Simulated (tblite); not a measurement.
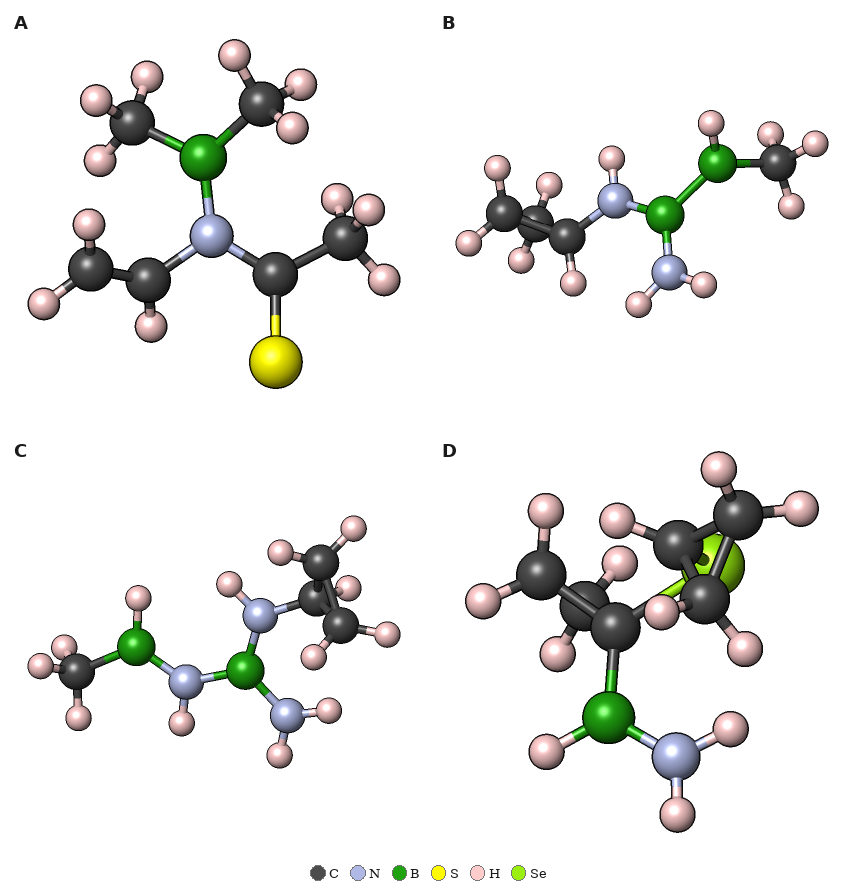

Source: calculation with tblite.

Question: Match each picture to its SMILES.
(1) CBNB(N)NC1CC1
(2) C=CN(B(C)C)C(C)=S
(3) NBC1([Se]C2CC2)CC1
(4) CBB(N)NC1CC1

Answer: A is (2), B is (4), C is (1), D is (3).

Cost: 4 timed runs behind this (inputs of 20 to 22 atoms) needed 1.1 to 1.6 s of wall time each, on one thread of Arm Neoverse N1. The hosts were shared, so the times are rough.
